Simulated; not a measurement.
A series of calculations on CH4AlCl

**1. Relaxation**

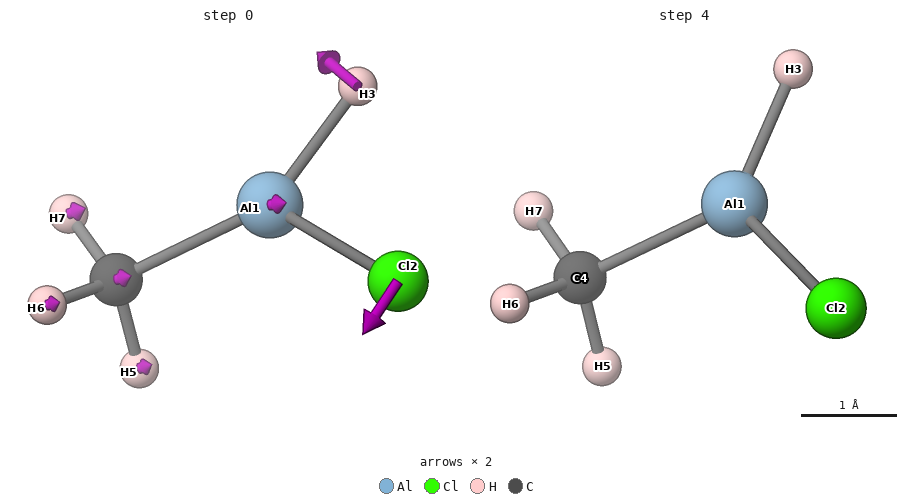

The structure of CH4AlCl before (left) and after (right) a relaxation, at one scale. The purple arrows give the displacements, magnified 2 times.

A ball-and-stick model, seen at a tilt.

The run was meant to prepare an end point of a later path (reaction) calculation, from a guessed geometry; whether the relaxed structure still is that end point isn't judged here.

Level of theory: RKS revPBE/def2-SVP.

Input file:
```yaml
crystal:
  periodic: [false, false, false]
  atoms:
    - { symbol: Al, position_ang: [0.24126, 0.000635, -0.112146] }
    - { symbol: Cl, position_ang: [0.853105, 0.010857, 1.986364] }
    - { symbol: H, position_ang: [1.754221, -0.013497, -0.472069] }
    - { symbol: C, position_ang: [-1.555603, 0.002156, -0.8873] }
    - { symbol: H, position_ang: [-2.102447, -0.922478, -0.604346] }
    - { symbol: H, position_ang: [-2.148586, 0.860613, -0.506631] }
    - { symbol: H, position_ang: [-1.530649, 0.061714, -1.995372] }
basis:
  gaussian: { orbitals: def2-SVP }
hamiltonian:
  xc: revpbe
relax:
  f_tol: 0.03
  max_steps: 50
```

Command:
```bash
dft run input.yaml --threads 2 --pin off --max-ram 3072MiB --backend cpu --events-out ev --progress --plain --runs-dir out
```

Describe what moved and what it gained.

After 4 geometry steps the energy has fallen by 0.459 eV. Largest force component: 1.3 eV/Å at the start, 0.021 eV/Å at the end. The largest move after the best rigid fit is that of H3, 0.40 Å. By element the largest moves are H 0.40 Å, Cl 0.34 Å, Al 0.11 Å, C 0.10 Å. Among the contacts that change: Al1–Cl2 2.186 → 2.138 Å, Al1–H3 1.555 → 1.596 Å, Al1–C4 1.957 → 1.964 Å. Bond angles that change, for instance: Cl2–Al1–H3 87.1° → 115.8°, H3–Al1–C4 143.3° → 125.1°, Cl2–Al1–C4 129.6° → 119.2°. Cost: 4.9 s on 2 threads of Arm Neoverse V2, with other jobs on the host, peak memory 0.14 GiB.

**2. Relaxation**

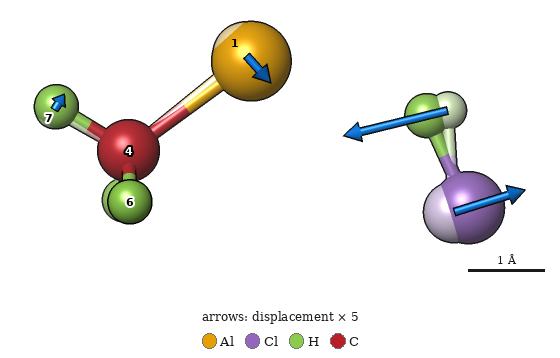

This is a relaxation of CH4AlCl. The starting structure is drawn faded, the final one solid; blue arrows show the displacements, 5 times their true length. The two geometries are superimposed by the best rigid fit.

A ball-and-stick model, seen face on.

The run was meant to prepare an end point of a later path (reaction) calculation, from a guessed geometry; whether the relaxed structure still is that end point isn't judged here.

Method: RKS revPBE/def2-SVP.

The input:
```yaml
crystal:
  periodic: [false, false, false]
  atoms:
    - { symbol: Al, position_ang: [0.247513, 0.019172, -1.265218] }
    - { symbol: Cl, position_ang: [1.425877, -0.015823, 1.957632] }
    - { symbol: H, position_ang: [2.087569, 0.005248, 0.788353] }
    - { symbol: C, position_ang: [-1.752655, 0.00072, -1.050184] }
    - { symbol: H, position_ang: [-2.108074, -0.916962, -0.526172] }
    - { symbol: H, position_ang: [-2.117364, 0.873084, -0.459569] }
    - { symbol: H, position_ang: [-2.271568, 0.034561, -2.036342] }
basis:
  gaussian: { orbitals: def2-SVP }
hamiltonian:
  xc: revpbe
relax:
  f_tol: 0.03
  max_steps: 50
output:
  orbitals: {}
```

Launched with:
```bash
dft run input.yaml --threads 2 --pin off --max-ram 3072MiB --backend cpu --events-out ev --progress --plain --runs-dir out
```

Which element moves most?

Answer. Hydrogen: up to 0.29 Å, against 0.20 Å for chlorine.

What happened in the run?

Answer. The largest move after the best rigid fit is that of H3, 0.29 Å. By element the largest moves are H 0.29 Å, Cl 0.20 Å, Al 0.10 Å, C 0.02 Å. Among the contacts that change: Cl2–H3 1.344 → 1.332 Å, Al1–C4 2.012 → 2.004 Å. Over 5 accepted moves (6 points after the start) the energy falls by 0.028 eV. Largest force component: 0.64 eV/Å at the start, 0.029 eV/Å at the end. The line search rejected the trial step at point 5 of the run, counted from 0.

Limits of the set-up: the start holds two separate molecules, 2.8 Å apart at their closest, whose relative position is a soft coordinate and is computed without a dispersion correction.

**3. Path**

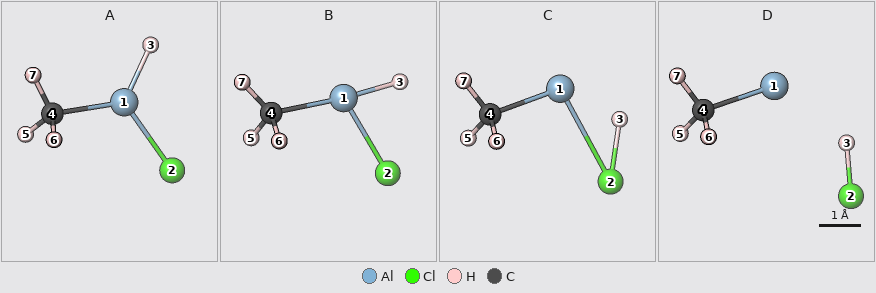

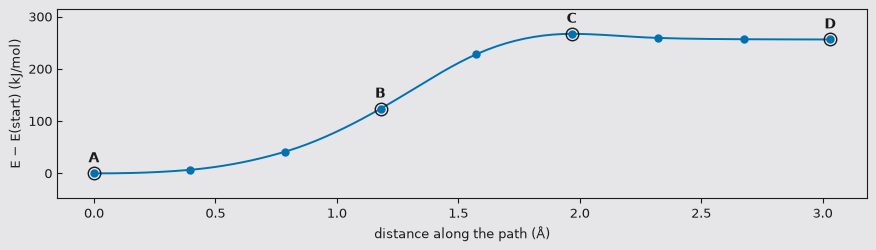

A nudged-elastic-band calculation for CH₄AlCl. Images are numbered from 0 (start) to 8 (end). Frames A to D are images 0, 3, 5, 8. The picture is a ball-and-stick view, seen at a tilt.

These are results of RKS revPBE/def2-SVP, not measurements. Set-up: 7 movable images; climbing image; force threshold 0.03 eV/Å; iteration limit 60; starting path through a guess of the saddle point.

Question: What happens along the path, and what is the barrier?

Answer: Breaking: Al1–Cl2 (2.14 → 2.70 at the top → 3.45 Å), Al1–H3 (1.60 → 1.78 at the top → 2.42 Å). Forming: Cl2–H3 (3.18 → 1.57 at the top → 1.33 Å). The highest point, image 5, lies 267.1 kJ/mol above the start and 10.7 kJ/mol above the end; the end is at +256.4 kJ/mol relative to the start. The band converged in 11 iterations, with a climbing image at the top.

The run took 62 s on 2 threads of Arm Neoverse V2 (shared host), peak memory 0.12 GiB.
